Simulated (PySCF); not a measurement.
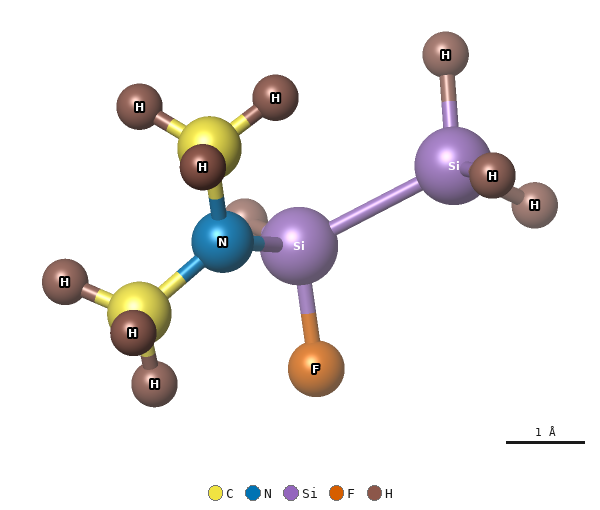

Fig. 1: The structure (ball-and-stick view, seen at a tilt).

## Excited-state calculation, with input and output: C2H10FNSi2

System: C2H10FNSi2.
Method: TDDFT CAM-B3LYP/def2-SVPD, vertical, gas phase, core orbitals frozen in the response (PySCF 2.14.0).

The geometry comes from this level: GFN2-xTB. It belongs to a series of runs on one base structure; here: constitutional isomer.

The program's output:
```
coarse grid: 13768 points
cycle   1  E = -815.2649171863  dE =  3.987e-01  |g| = 5.734e-01  |ddm| = 5.315e+00
cycle   2  E = -815.2385290536  dE =  2.639e-02  |g| = 7.505e-01  |ddm| = 1.450e+00
cycle   3  E = -815.3322088371  dE = -9.368e-02  |g| = 4.172e-02  |ddm| = 6.675e-01
cycle   4  E = -815.3325341244  dE = -3.253e-04  |g| = 2.319e-02  |ddm| = 1.072e-01
cycle   5  E = -815.3326448804  dE = -1.108e-04  |g| = 8.288e-03  |ddm| = 3.744e-02
cycle   6  E = -815.3326596077  dE = -1.473e-05  |g| = 1.479e-03  |ddm| = 1.200e-02
cycle   7  E = -815.3326602093  dE = -6.016e-07  |g| = 4.326e-04  |ddm| = 3.187e-03
final grid: 122584 points
cycle   8  E = -815.4388869550  dE = -2.199e-05  |g| = 3.097e-03  |ddm| = 6.581e-02
cycle   9  E = -815.4388872297  dE = -2.747e-07  |g| = 3.022e-03  |ddm| = 1.169e-02
cycle  10  E = -815.4388893579  dE = -2.128e-06  |g| = 4.232e-04  |ddm| = 3.793e-03
cycle  11  E = -815.4388893895  dE = -3.154e-08  |g| = 1.392e-04  |ddm| = 5.005e-04
cycle  12  E = -815.4388893936  dE = -4.157e-09  |g| = 2.087e-05  |ddm| = 3.431e-04
cycle  13  E = -815.4388893938  dE = -1.580e-10  |g| = 5.865e-06  |ddm| = 5.444e-05
```

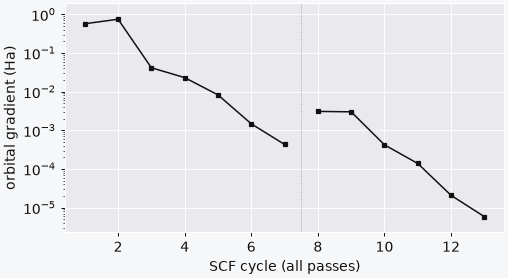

Fig. 2: Convergence of the self-consistent field: orbital gradient against the SCF cycle. The dotted line marks the change from a coarse to the final integration grid. The first 7 cycles use a coarse grid, the final grid takes over at cycle 8, and the field converges after 13 cycles in all.

```
converged SCF energy = -815.4388893938

Static polarisability (au): isotropic 87.488, principal 75.224 84.962 102.278

Singlet excitations
state   eV       nm        f      main configurations
  1   5.3894    230.1   0.01432   H->L 0.92
  2   5.7992    213.8   0.01285   H->L+1 0.87
  3   6.4685    191.7   0.01734   H->L+2 0.59, H->L+3 0.33
  4   7.0341    176.3   0.02534   H->L+3 0.42, H->L+2 0.23, H-1->L 0.18
  5   7.2007    172.2   0.10329   H-1->L 0.72, H->L+2 0.09
  6   7.3262    169.2   0.00009   H->L+4 0.45, H->L+5 0.39
  7   7.3622    168.4   0.00873   H->L+4 0.43, H->L+5 0.39
  8   7.6230    162.6   0.03928   H->L+6 0.52, H-1->L+1 0.28

Triplet excitations (Tamm-Dancoff, eV): 5.0229 5.5665 6.2684
```

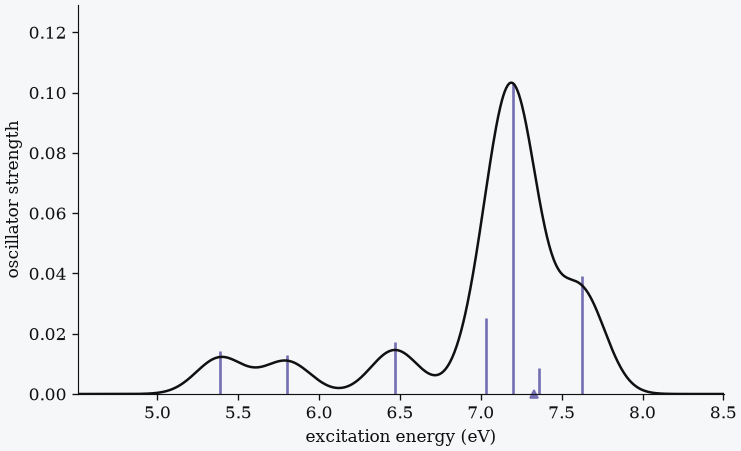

Fig. 3: Computed excitations as sticks (degenerate states added up, dark ones marked on the axis), with a Gaussian envelope of 0.35 eV full width at half maximum, scaled to the tallest. Of the 8 states the lowest lies at 5.39 eV (f = 0.014); the strongest line is at 7.20 eV, or 172 nm (f = 0.103).

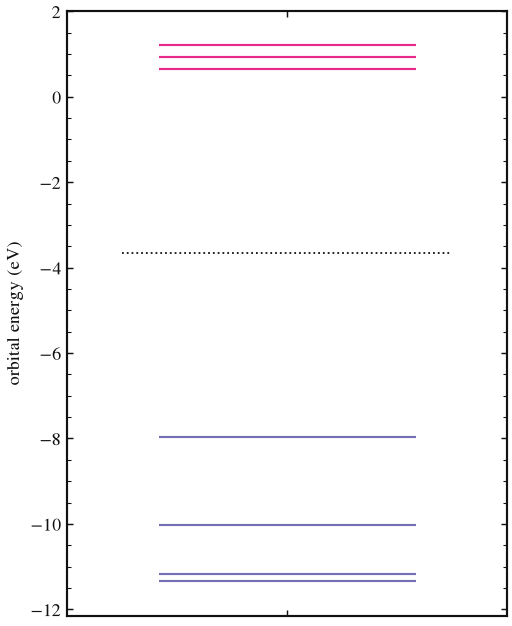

Fig. 4: Orbital energies near the frontier; the dotted line parts filled from empty levels, and levels within 0.02 eV of each other stand side by side. Highest filled −7.97 eV, lowest empty 0.66 eV, 8.63 eV apart.

The run was set up as follows.

Input:
```
{"job": {"kind": "uv", "xc": "CAM-B3LYP", "basis": "def2-SVPD", "nstates": 8, "ntriplets": 3}, "charge": 0, "multiplicity": 1}
C     -0.811390     0.149634    -1.390563
N     -0.742263     0.072136     0.046103
C     -2.047895     0.108245     0.660188
Si     0.617581    -0.590877     0.858727
F      0.428429    -0.059644     2.378309
Si     2.560346     0.235925    -0.037510
H     -1.350088    -0.706911    -1.814475
H     -1.337615     1.061540    -1.688076
H      0.191293     0.170147    -1.812478
H     -1.943190     0.095817     1.740612
H     -2.567909     1.024701     0.368039
H     -2.662297    -0.747001     0.355307
H      0.533927    -2.041077     1.101567
H      2.986473    -0.576488    -1.184469
H      2.480905     1.617024    -0.525249
H      3.656096     0.195772     0.932559
```

The first line tells a small driver script what to run in PySCF; the rest is the geometry in Å.

Launched with:
```bash
OMP_NUM_THREADS=1 python <driver script> task.json out
```

Results in brief:

| quantity | value |
| --- | --- |
| outcome | converged |
| total energy | −815.438889 hartree |
| HOMO | −7.97 eV |
| LUMO | 0.66 eV |
| dipole moment | 2.08 D |
| mean polarisability | 87.49 a.u. |
| lowest singlet excitation | 5.39 eV |
| hardware | 1 CPU thread, shared host |
| wall time | 79 s |
| peak memory | 0.96 GiB |

Hardware used: one thread of Arm Neoverse N1. The machine was shared with other jobs.
